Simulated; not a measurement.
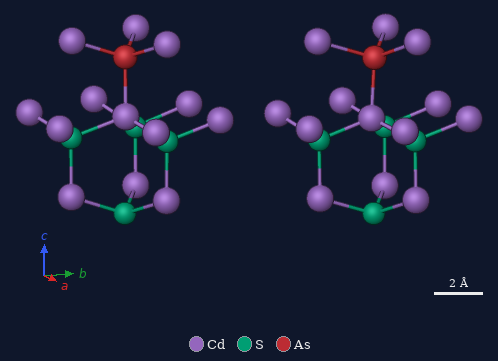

Two geometries of a defect cell of composition Cd₄₈S₄₇As (cell charge +1), drawn at one scale. One is the start of a relaxation, the other its converged end. A ball-and-stick model of the atoms within 4.2 Å of the atom that moves most (axes of the cell of the calculation (origin shifted)), seen slightly off an axis.

The calculation used DFT, PBEsol, PAW, plane waves. Set-up: plane-wave cutoff 420 eV; k-point mesh 1 × 1 × 1; mesh shifted by (0.25, 0.25, 0.25); collinear spin; atoms relaxed in a fixed cell; force threshold 0.03 eV/Å; at most 80 steps.

### Which of the two is the end point?

The right one is the relaxed one. The largest move is that of a Cd atom, 0.17 Å roughly along [−1 −1 −1]. By element the largest moves are Cd 0.17 Å, S 0.16 Å, As 0.03 Å. The lattice vectors keep their values. Near-neighbour distances that change, for instance: As–Cd 2.494 → 2.657 Å, As–Cd 2.560 → 2.661 Å, Cd–S 2.560 → 2.495 Å, As–Cd 2.561 → 2.623 Å. Bond angles that change, for instance: S–Cd–S 108.1° → 114.2°, S–Cd–As 108.8° → 102.9°, Cd–As–Cd 108.7° → 114.4°. Over 3 geometry steps the energy falls by 0.586 eV per cell of the calculation. The largest force component goes from 0.7 to 0.029 eV/Å.

Limits of the set-up: the cell is charged, on a uniform background, and energies carry no finite-size correction.

Timing: the PBEsol relaxation behind this (96 atoms in its input) took 23 s of wall time on one NVIDIA GB300 GPU, with 8 threads of Arm Neoverse V2. The command was `dft run in.yaml --threads 8 --pin off --max-ram 118750MiB --runs-dir r --events-out ev --progress --plain --backend cuda --devices 0,`. The host was shared, so the time is rough. The program was a development build.
